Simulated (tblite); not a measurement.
# Geometry relaxation of C6H11FO2S

C6H11FO2S, SMILES CS[C@H]1COCO[C@@H]1CF, computed with GFN2-xTB geometry optimisation, gas phase (tblite 0.8.0).

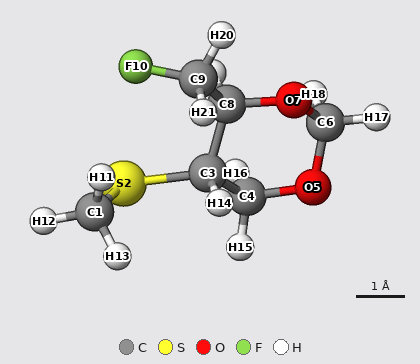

*The starting structure (ball-and-stick view, seen at a tilt; atoms are numbered from 1 in the order of the input).*

Bond lengths as drawn: C–C 1.52 to 1.55 Å, C–F 1.36 Å, C–H 1.08 to 1.10 Å, C–O 1.42 to 1.44 Å and C–S 1.81 to 1.86 Å.

### The input
```
{"job": {"xc": "GFN2-xTB", "basis": "xTB", "kind": "relax"}, "charge": 0, "multiplicity": 1}
C     -2.939800     0.204200    -0.249000
S     -1.580300     0.040700    -1.425400
C     -0.234400    -0.458400    -0.248900
C      0.583000    -1.553200    -0.930300
O      1.674000    -1.949200    -0.080000
C      2.507400    -0.835800     0.181900
O      1.813500     0.166100     0.908700
C      0.713300     0.695200     0.161300
C      0.050600     1.746900     1.036800
F     -0.788600     2.532300     0.306400
H     -2.737300     0.967300     0.502000
H     -3.850000     0.503000    -0.793800
H     -3.152500    -0.747300     0.253900
H     -0.678000    -0.889300     0.652600
H     -0.031500    -2.445900    -1.085100
H      0.979600    -1.246400    -1.883300
H      3.343000    -1.180200     0.809700
H      2.935100    -0.428800    -0.739700
H      1.111100     1.186500    -0.731300
H      0.803900     2.403800     1.496600
H     -0.531000     1.305400     1.856400
```

The first line tells a small driver script what to run in tblite; the rest is the geometry in Å.

Run on 1 CPU thread, shared host.

Launched with:
```bash
OMP_NUM_THREADS=1 python <driver script> task.json out
```

### What the program printed
```
step      E/eV     max force
  0    -940.46978    1.124
  1    -940.52794    0.415
  2    -940.54373    0.293
  3    -940.55757    0.225
  4    -940.56685    0.208
  5    -940.57158    0.163
  6    -940.57467    0.129
  7    -940.57735    0.112
  8    -940.57952    0.102
  9    -940.58098    0.082
 10    -940.58200    0.069
 11    -940.58292    0.080
 12    -940.58377    0.068
 13    -940.58440    0.053
 14    -940.58483    0.044
 15    -940.58519    0.047
 16    -940.58556    0.049
 17    -940.58591    0.045
 18    -940.58622    0.036
 19    -940.58622    0.036
 20    -940.58636    0.031
 21    -940.58662    0.030
 22    -940.58669    0.030
 23    -940.58689    0.029
 24    -940.58701    0.034
 25    -940.58715    0.043
 26    -940.58728    0.041
 27    -940.58743    0.030
 28    -940.58755    0.025
 29    -940.58767    0.033
 30    -940.58778    0.039
 31    -940.58792    0.033
 32    -940.58806    0.027
 33    -940.58820    0.033
 34    -940.58834    0.031
 35    -940.58848    0.037
 36    -940.58863    0.032
 37    -940.58879    0.026
 38    -940.58895    0.027
 39    -940.58908    0.024
 40    -940.58917    0.021
 41    -940.58924    0.017
 42    -940.58931    0.021
 43    -940.58939    0.024
 44    -940.58953    0.030
 45    -940.58971    0.032
 46    -940.58992    0.030
 47    -940.59011    0.029
 48    -940.59026    0.026
 49    -940.59039    0.025
 50    -940.59054    0.025
 51    -940.59068    0.022
 52    -940.59078    0.025
 53    -940.59085    0.024
 54    -940.59091    0.018
 55    -940.59096    0.014
 56    -940.59100    0.014
 57    -940.59104    0.014
 58    -940.59108    0.012
 59    -940.59112    0.012
 60    -940.59115    0.011
 61    -940.59117    0.009
 62    -940.59119    0.008
 63    -940.59120    0.007
 64    -940.59121    0.008
 65    -940.59123    0.011
 66    -940.59124    0.012
 67    -940.59126    0.010
 68    -940.59129    0.011
 69    -940.59131    0.010
 70    -940.59132    0.010
 71    -940.59133    0.008
 72    -940.59134    0.007
 73    -940.59135    0.006
 74    -940.59136    0.007
 75    -940.59137    0.008
 76    -940.59138    0.008
 77    -940.59139    0.010
 78    -940.59140    0.009
 79    -940.59142    0.011
 80    -940.59144    0.013
 81    -940.59147    0.010
 82    -940.59149    0.010
 83    -940.59150    0.008
 84    -940.59151    0.011
 85    -940.59153    0.010
 86    -940.59154    0.007
 87    -940.59155    0.007
 88    -940.59157    0.008
 89    -940.59158    0.012
 90    -940.59161    0.012
 91    -940.59163    0.011
 92    -940.59164    0.009
 93    -940.59165    0.009
 94    -940.59167    0.007
 95    -940.59168    0.008
 96    -940.59168    0.005
 97    -940.59169    0.005
 98    -940.59169    0.006
 99    -940.59170    0.008
100    -940.59171    0.008
101    -940.59172    0.007
102    -940.59172    0.007
103    -940.59173    0.008
104    -940.59175    0.009
105    -940.59176    0.008
106    -940.59176    0.006
107    -940.59177    0.006
108    -940.59178    0.005
109    -940.59178    0.006
110    -940.59178    0.003
```

### Trajectory as extended XYZ (Å, eV, eV/Å), 12 frames, from step=0 to step=110
```
21
Properties=species:S:1:pos:R:3:forces:R:3 step=0 energy=-940.46978
C    -2.9398    0.2042   -0.2490   -0.8540   0.0090   0.3140
S    -1.5803    0.0407   -1.4254    0.3040  -0.0640   0.4640
C    -0.2344   -0.4584   -0.2489    0.0860   0.1700  -0.2220
C     0.5830   -1.5532   -0.9303    0.3070  -0.6260   0.8820
O     1.6740   -1.9492   -0.0800    0.1140   0.8000  -0.3240
C     2.5074   -0.8358    0.1819   -0.5520  -0.4000   0.6810
O     1.8135    0.1661    0.9087    0.0990  -0.3140  -0.4600
C     0.7133    0.6952    0.1613    0.0990  -0.4670   0.0670
C     0.0506    1.7469    1.0368    0.1200   0.1460   0.5600
F    -0.7886    2.5323    0.3064   -0.0760   0.1160  -0.0620
H    -2.7373    0.9673    0.5020    0.1250  -0.0270  -0.1970
H    -3.8500    0.5030   -0.7938    0.5210  -0.1200   0.0380
H    -3.1525   -0.7473    0.2539    0.2040   0.1370  -0.2230
H    -0.6780   -0.8893    0.6526   -0.1340   0.1300  -0.0600
H    -0.0315   -2.4459   -1.0851    0.1000   0.0540   0.0900
H     0.9796   -1.2464   -1.8833    0.1440   0.3920  -0.5520
H     3.3430   -1.1802    0.8097   -0.3890   0.0220   0.0420
H     2.9351   -0.4288   -0.7397   -0.1540   0.1670  -0.3570
H     1.1111    1.1865   -0.7313   -0.0500   0.0890  -0.3100
H     0.8039    2.4038    1.4966    0.0270  -0.0960  -0.2270
H    -0.5310    1.3054    1.8564   -0.0410  -0.1200  -0.1450
21
Properties=species:S:1:pos:R:3:forces:R:3 step=10 energy=-940.58200
C    -2.9477    0.2025   -0.2285   -0.0090   0.0110  -0.0200
S    -1.5594    0.0458   -1.3902   -0.0060  -0.0170   0.0670
C    -0.2315   -0.4643   -0.2404    0.0220  -0.0400   0.0070
C     0.5991   -1.5607   -0.9151   -0.0050  -0.0130  -0.0180
O     1.6887   -1.9355   -0.1013   -0.0160  -0.0120   0.0610
C     2.4861   -0.8353    0.1901    0.0150   0.0320  -0.0140
O     1.8053    0.1651    0.8913   -0.0400   0.0110   0.0060
C     0.7105    0.6848    0.1501   -0.0260   0.0020  -0.0250
C     0.0614    1.7412    1.0440    0.0060  -0.0110  -0.0050
F    -0.7803    2.5437    0.3245    0.0170   0.0220   0.0340
H    -2.7391    0.9777    0.5003    0.0170   0.0100  -0.0090
H    -3.8041    0.4922   -0.8256   -0.0470   0.0060  -0.0420
H    -3.1401   -0.7528    0.2515    0.0380  -0.0100  -0.0070
H    -0.6974   -0.8682    0.6620   -0.0110   0.0000  -0.0120
H     0.0046   -2.4618   -1.0668   -0.0190   0.0050  -0.0290
H     0.9642   -1.1980   -1.8892   -0.0370   0.0120   0.0100
H     3.2880   -1.1833    0.8438    0.0140   0.0280  -0.0240
H     2.8932   -0.4125   -0.7520    0.0640   0.0080   0.0230
H     1.0782    1.1787   -0.7659   -0.0130  -0.0290  -0.0280
H     0.8364    2.3805    1.4743    0.0310  -0.0110   0.0020
H    -0.5249    1.2770    1.8426    0.0030  -0.0020   0.0220
21
Properties=species:S:1:pos:R:3:forces:R:3 step=20 energy=-940.58636
C    -2.9524    0.2052   -0.2341    0.0070  -0.0030  -0.0190
S    -1.5607    0.0409   -1.3883    0.0100  -0.0110   0.0100
C    -0.2388   -0.4730   -0.2335    0.0040  -0.0090  -0.0080
C     0.5964   -1.5628   -0.9116    0.0120  -0.0010  -0.0030
O     1.6905   -1.9312   -0.0987    0.0000   0.0060   0.0120
C     2.4875   -0.8281    0.1911    0.0070   0.0050  -0.0090
O     1.8018    0.1732    0.8850   -0.0140  -0.0090  -0.0090
C     0.7010    0.6806    0.1443   -0.0140  -0.0030  -0.0020
C     0.0670    1.7391    1.0458    0.0050   0.0070   0.0070
F    -0.7724    2.5610    0.3474    0.0040   0.0020  -0.0010
H    -2.7433    0.9859    0.4897   -0.0140  -0.0040  -0.0200
H    -3.8089    0.4859   -0.8376   -0.0130  -0.0120   0.0090
H    -3.1307   -0.7515    0.2491   -0.0190   0.0220   0.0100
H    -0.7053   -0.8754    0.6692   -0.0030  -0.0010  -0.0150
H     0.0058   -2.4650   -1.0743    0.0110   0.0010   0.0190
H     0.9537   -1.1893   -1.8838    0.0050   0.0040  -0.0060
H     3.2889   -1.1691    0.8489   -0.0060  -0.0100   0.0020
H     2.9085   -0.4077   -0.7454    0.0030  -0.0030  -0.0190
H     1.0596    1.1614   -0.7826   -0.0120   0.0110   0.0120
H     0.8579    2.3623    1.4712    0.0150   0.0010   0.0170
H    -0.5151    1.2746    1.8479    0.0110   0.0060   0.0120
21
Properties=species:S:1:pos:R:3:forces:R:3 step=30 energy=-940.58778
C    -2.9603    0.2051   -0.2409    0.0080   0.0020  -0.0050
S    -1.5663    0.0274   -1.3898    0.0240   0.0000  -0.0310
C    -0.2397   -0.4750   -0.2352    0.0030   0.0000   0.0120
C     0.5996   -1.5640   -0.9113    0.0040  -0.0030   0.0070
O     1.6935   -1.9304   -0.0978    0.0030  -0.0010   0.0070
C     2.4910   -0.8270    0.1870   -0.0050   0.0070  -0.0030
O     1.8042    0.1747    0.8791   -0.0040  -0.0030   0.0110
C     0.6973    0.6812    0.1460    0.0040   0.0020   0.0040
C     0.0725    1.7394    1.0556   -0.0010  -0.0020  -0.0060
F    -0.7641    2.5664    0.3592   -0.0070   0.0030   0.0120
H    -2.7516    0.9975    0.4692   -0.0160   0.0130   0.0030
H    -3.8182    0.4745   -0.8476    0.0020  -0.0070  -0.0040
H    -3.1405   -0.7424    0.2589   -0.0040   0.0040   0.0110
H    -0.7087   -0.8806    0.6638    0.0040  -0.0010   0.0230
H     0.0121   -2.4690   -1.0682   -0.0060   0.0040  -0.0050
H     0.9576   -1.1932   -1.8842   -0.0080   0.0050  -0.0030
H     3.2919   -1.1676    0.8463   -0.0080   0.0080  -0.0090
H     2.9108   -0.4100   -0.7518    0.0040   0.0000  -0.0080
H     1.0492    1.1714   -0.7784   -0.0050  -0.0110  -0.0080
H     0.8697    2.3582    1.4780   -0.0030  -0.0160   0.0000
H    -0.5089    1.2804    1.8616    0.0100  -0.0060  -0.0080
21
Properties=species:S:1:pos:R:3:forces:R:3 step=40 energy=-940.58917
C    -2.9662    0.2111   -0.2547    0.0050   0.0030   0.0000
S    -1.5634    0.0103   -1.3891   -0.0040   0.0080  -0.0190
C    -0.2415   -0.4808   -0.2254    0.0030  -0.0030   0.0000
C     0.6001   -1.5667   -0.9042    0.0000  -0.0040   0.0020
O     1.6995   -1.9296   -0.0976   -0.0020   0.0020   0.0120
C     2.4937   -0.8217    0.1789    0.0040   0.0040  -0.0040
O     1.8071    0.1797    0.8708    0.0100  -0.0040   0.0140
C     0.6921    0.6801    0.1461    0.0140  -0.0040   0.0060
C     0.0783    1.7344    1.0673    0.0020  -0.0070  -0.0030
F    -0.7606    2.5749    0.3907   -0.0040  -0.0130  -0.0040
H    -2.7744    1.0302    0.4294   -0.0020   0.0170   0.0000
H    -3.8218    0.4475   -0.8782   -0.0040   0.0000   0.0000
H    -3.1405   -0.7197    0.2770    0.0050  -0.0050   0.0070
H    -0.7057   -0.8845    0.6771   -0.0090  -0.0020   0.0030
H     0.0139   -2.4724   -1.0618    0.0020  -0.0020   0.0010
H     0.9521   -1.1911   -1.8779   -0.0100  -0.0050  -0.0020
H     3.2987   -1.1549    0.8367    0.0020   0.0000  -0.0150
H     2.9068   -0.4073   -0.7642    0.0050   0.0010  -0.0030
H     1.0330    1.1677   -0.7837   -0.0020   0.0100   0.0040
H     0.8862    2.3401    1.4877   -0.0130   0.0070   0.0050
H    -0.4961    1.2695    1.8746   -0.0030  -0.0030  -0.0040
21
Properties=species:S:1:pos:R:3:forces:R:3 step=50 energy=-940.59054
C    -2.9673    0.2279   -0.2704    0.0120  -0.0010  -0.0020
S    -1.5546    0.0076   -1.3903   -0.0180   0.0080  -0.0060
C    -0.2413   -0.4841   -0.2155    0.0070  -0.0140  -0.0100
C     0.5981   -1.5730   -0.8927    0.0070  -0.0040  -0.0050
O     1.7071   -1.9274   -0.0956    0.0050  -0.0030  -0.0010
C     2.5023   -0.8166    0.1653   -0.0010   0.0030  -0.0080
O     1.8209    0.1826    0.8657    0.0030  -0.0170   0.0180
C     0.6944    0.6767    0.1547    0.0150  -0.0140  -0.0040
C     0.0774    1.7213    1.0836    0.0020  -0.0120  -0.0080
F    -0.7693    2.5557    0.4091   -0.0100   0.0030   0.0180
H    -2.8001    1.0825    0.3757    0.0100   0.0130   0.0030
H    -3.8267    0.4130   -0.9060    0.0030   0.0010  -0.0080
H    -3.1206   -0.6815    0.3028    0.0030  -0.0070   0.0080
H    -0.7146   -0.8838    0.6842    0.0110   0.0020   0.0040
H     0.0164   -2.4835   -1.0412   -0.0070   0.0150   0.0110
H     0.9376   -1.2003   -1.8721    0.0050  -0.0120  -0.0010
H     3.3210   -1.1469    0.8081   -0.0190   0.0120  -0.0020
H     2.8993   -0.4020   -0.7847   -0.0040  -0.0010  -0.0060
H     1.0234    1.1711   -0.7756   -0.0010   0.0100  -0.0040
H     0.8793    2.3330    1.5067   -0.0100   0.0030  -0.0010
H    -0.4915    1.2447    1.8879   -0.0140   0.0180   0.0020
21
Properties=species:S:1:pos:R:3:forces:R:3 step=60 energy=-940.59115
C    -2.9625    0.2362   -0.2746    0.0010   0.0010  -0.0050
S    -1.5504    0.0065   -1.3927    0.0010  -0.0050   0.0040
C    -0.2381   -0.4853   -0.2163    0.0000  -0.0070  -0.0020
C     0.5985   -1.5782   -0.8910    0.0010   0.0000  -0.0010
O     1.7110   -1.9292   -0.0972    0.0010   0.0050  -0.0010
C     2.5029   -0.8150    0.1589   -0.0010   0.0050   0.0020
O     1.8218    0.1796    0.8663    0.0030   0.0040   0.0030
C     0.6948    0.6762    0.1578    0.0020  -0.0080  -0.0040
C     0.0728    1.7156    1.0907    0.0020  -0.0080  -0.0060
F    -0.7793    2.5480    0.4199    0.0030   0.0030   0.0050
H    -2.8039    1.1062    0.3533    0.0110   0.0000   0.0020
H    -3.8226    0.3998   -0.9151   -0.0090   0.0020  -0.0010
H    -3.1075   -0.6632    0.3167    0.0050   0.0020   0.0040
H    -0.7099   -0.8848    0.6845   -0.0060   0.0030  -0.0030
H     0.0122   -2.4873   -1.0279    0.0030   0.0030  -0.0020
H     0.9344   -1.2149   -1.8750   -0.0020  -0.0030   0.0010
H     3.3271   -1.1409    0.7961   -0.0050   0.0010   0.0010
H     2.8909   -0.3978   -0.7938   -0.0040   0.0010   0.0020
H     1.0229    1.1767   -0.7698   -0.0010   0.0020   0.0000
H     0.8714    2.3313    1.5141   -0.0070  -0.0030   0.0010
H    -0.4954    1.2372    1.8945    0.0030   0.0010  -0.0020
21
Properties=species:S:1:pos:R:3:forces:R:3 step=70 energy=-940.59132
C    -2.9585    0.2402   -0.2764   -0.0010   0.0020   0.0030
S    -1.5510   -0.0004   -1.3973    0.0080  -0.0020   0.0050
C    -0.2389   -0.4874   -0.2183    0.0010  -0.0010   0.0000
C     0.5991   -1.5807   -0.8905    0.0000   0.0010  -0.0010
O     1.7128   -1.9278   -0.0969    0.0000  -0.0010  -0.0030
C     2.5024   -0.8117    0.1580   -0.0020   0.0000   0.0030
O     1.8200    0.1808    0.8663   -0.0050   0.0010  -0.0030
C     0.6925    0.6754    0.1570   -0.0050  -0.0010  -0.0030
C     0.0704    1.7122    1.0925   -0.0010  -0.0030  -0.0030
F    -0.7819    2.5477    0.4260    0.0030   0.0000   0.0000
H    -2.7946    1.1156    0.3427    0.0000   0.0030   0.0020
H    -3.8230    0.3981   -0.9127    0.0000   0.0030   0.0000
H    -3.0997   -0.6533    0.3247    0.0000   0.0000   0.0020
H    -0.7129   -0.8853    0.6822    0.0000  -0.0030  -0.0030
H     0.0139   -2.4908   -1.0247    0.0020  -0.0010   0.0020
H     0.9330   -1.2204   -1.8761    0.0020   0.0040   0.0010
H     3.3271   -1.1364    0.7949    0.0040   0.0020  -0.0040
H     2.8871   -0.3927   -0.7952    0.0040  -0.0060   0.0050
H     1.0207    1.1771   -0.7699   -0.0040   0.0020   0.0010
H     0.8694    2.3260    1.5180   -0.0050  -0.0020  -0.0010
H    -0.4968    1.2307    1.8953   -0.0010   0.0030  -0.0020
21
Properties=species:S:1:pos:R:3:forces:R:3 step=80 energy=-940.59144
C    -2.9548    0.2455   -0.2738   -0.0060   0.0000   0.0040
S    -1.5521   -0.0055   -1.3981    0.0120  -0.0040   0.0020
C    -0.2397   -0.4916   -0.2196    0.0030   0.0060   0.0040
C     0.6016   -1.5825   -0.8912   -0.0010   0.0010  -0.0010
O     1.7154   -1.9280   -0.0970   -0.0020   0.0020  -0.0010
C     2.5032   -0.8107    0.1582   -0.0040   0.0030   0.0000
O     1.8181    0.1818    0.8643   -0.0040   0.0060  -0.0050
C     0.6888    0.6735    0.1555   -0.0040   0.0050   0.0010
C     0.0654    1.7093    1.0914    0.0030  -0.0020   0.0020
F    -0.7831    2.5489    0.4248    0.0060  -0.0090   0.0000
H    -2.7866    1.1227    0.3416    0.0000   0.0030  -0.0030
H    -3.8204    0.4035   -0.9084   -0.0030   0.0010   0.0030
H    -3.0961   -0.6451    0.3315   -0.0060   0.0000   0.0010
H    -0.7138   -0.8911    0.6801    0.0040   0.0000   0.0010
H     0.0184   -2.4937   -1.0259    0.0000  -0.0050  -0.0040
H     0.9351   -1.2201   -1.8761    0.0050  -0.0020  -0.0040
H     3.3280   -1.1327    0.7964   -0.0020  -0.0020  -0.0010
H     2.8896   -0.3931   -0.7948    0.0000   0.0020  -0.0010
H     1.0138    1.1777   -0.7713    0.0040  -0.0080   0.0020
H     0.8647    2.3206    1.5198   -0.0030  -0.0010   0.0020
H    -0.5045    1.2276    1.8921   -0.0030   0.0040  -0.0040
21
Properties=species:S:1:pos:R:3:forces:R:3 step=90 energy=-940.59161
C    -2.9527    0.2550   -0.2702   -0.0060   0.0010   0.0030
S    -1.5547   -0.0170   -1.3958    0.0070  -0.0090  -0.0020
C    -0.2390   -0.4988   -0.2194    0.0030   0.0100   0.0050
C     0.6062   -1.5852   -0.8930    0.0000   0.0000   0.0030
O     1.7197   -1.9270   -0.0970    0.0040  -0.0040  -0.0030
C     2.5048   -0.8075    0.1569   -0.0010   0.0000   0.0000
O     1.8179    0.1845    0.8616   -0.0080  -0.0010  -0.0020
C     0.6852    0.6702    0.1545   -0.0040   0.0080   0.0030
C     0.0583    1.7037    1.0910    0.0020   0.0000   0.0020
F    -0.7821    2.5488    0.4209    0.0060  -0.0030   0.0040
H    -2.7780    1.1396    0.3324   -0.0030  -0.0010   0.0030
H    -3.8196    0.4098   -0.9040    0.0000  -0.0010   0.0000
H    -3.0979   -0.6271    0.3466    0.0000   0.0030   0.0020
H    -0.7084   -0.9014    0.6814   -0.0030   0.0000  -0.0040
H     0.0271   -2.4986   -1.0302   -0.0030  -0.0050  -0.0010
H     0.9407   -1.2209   -1.8769    0.0000   0.0030  -0.0020
H     3.3299   -1.1271    0.7959    0.0030  -0.0020   0.0010
H     2.8908   -0.3907   -0.7964    0.0000   0.0040  -0.0030
H     1.0062    1.1748   -0.7735    0.0050  -0.0020   0.0060
H     0.8560    2.3105    1.5288    0.0000  -0.0010  -0.0060
H    -0.5193    1.2216    1.8859   -0.0040   0.0000  -0.0100
21
Properties=species:S:1:pos:R:3:forces:R:3 step=100 energy=-940.59171
C    -2.9520    0.2599   -0.2673   -0.0030   0.0000   0.0000
S    -1.5573   -0.0273   -1.3938    0.0020   0.0020  -0.0010
C    -0.2384   -0.5028   -0.2189    0.0020   0.0070   0.0020
C     0.6091   -1.5866   -0.8942   -0.0010   0.0000   0.0010
O     1.7241   -1.9271   -0.0997    0.0020  -0.0010  -0.0020
C     2.5059   -0.8058    0.1563    0.0000   0.0010   0.0010
O     1.8160    0.1827    0.8629   -0.0040  -0.0010   0.0020
C     0.6836    0.6679    0.1548   -0.0010   0.0050   0.0030
C     0.0544    1.7009    1.0896    0.0000   0.0000   0.0020
F    -0.7783    2.5510    0.4162    0.0050  -0.0020  -0.0010
H    -2.7744    1.1492    0.3275    0.0020  -0.0020   0.0000
H    -3.8188    0.4126   -0.9017   -0.0030  -0.0030   0.0000
H    -3.1001   -0.6160    0.3576    0.0030   0.0010   0.0000
H    -0.7061   -0.9066    0.6824    0.0020  -0.0020  -0.0030
H     0.0318   -2.5010   -1.0326   -0.0010  -0.0040  -0.0010
H     0.9423   -1.2194   -1.8776   -0.0020   0.0000  -0.0020
H     3.3322   -1.1242    0.7943    0.0020  -0.0010   0.0000
H     2.8901   -0.3854   -0.7964    0.0010   0.0010  -0.0010
H     1.0069    1.1731   -0.7720   -0.0040  -0.0040  -0.0020
H     0.8514    2.3037    1.5340   -0.0020  -0.0020  -0.0010
H    -0.5312    1.2181    1.8781   -0.0020   0.0040   0.0000
21
Properties=species:S:1:pos:R:3:forces:R:3 step=110 energy=-940.59178
C    -2.9506    0.2638   -0.2658    0.0010   0.0000   0.0000
S    -1.5577   -0.0320   -1.3926   -0.0010   0.0000   0.0000
C    -0.2386   -0.5068   -0.2176    0.0000   0.0030   0.0010
C     0.6106   -1.5879   -0.8957   -0.0010   0.0000   0.0010
O     1.7286   -1.9267   -0.1048    0.0000   0.0010   0.0000
C     2.5068   -0.8038    0.1555    0.0000   0.0010   0.0000
O     1.8135    0.1797    0.8658   -0.0010   0.0000   0.0020
C     0.6816    0.6647    0.1572    0.0010   0.0020   0.0000
C     0.0514    1.6994    1.0894   -0.0010   0.0000   0.0000
F    -0.7704    2.5553    0.4100    0.0020   0.0020   0.0000
H    -2.7720    1.1582    0.3209   -0.0010   0.0010  -0.0010
H    -3.8190    0.4097   -0.8997   -0.0010  -0.0010   0.0020
H    -3.0961   -0.6066    0.3672    0.0010  -0.0020   0.0000
H    -0.7053   -0.9131    0.6830    0.0000  -0.0020  -0.0010
H     0.0356   -2.5040   -1.0332   -0.0010  -0.0010  -0.0020
H     0.9393   -1.2187   -1.8800    0.0020  -0.0010   0.0020
H     3.3343   -1.1222    0.7919    0.0000  -0.0010   0.0000
H     2.8894   -0.3779   -0.7953    0.0010  -0.0020  -0.0020
H     1.0049    1.1688   -0.7702    0.0010   0.0010  -0.0010
H     0.8487    2.2968    1.5406   -0.0020  -0.0020  -0.0010
H    -0.5438    1.2202    1.8728    0.0000   0.0000   0.0010
```

### Summary

```json
{"quantity": "outcome", "value": "converged"}
{"quantity": "total energy", "value": "−940.5918 eV"}
{"quantity": "wall time", "value": "1.4 s"}
{"quantity": "peak memory", "value": "0.22 GiB"}
```

Hardware: one thread of Arm Neoverse N1. The machine was shared with other jobs.
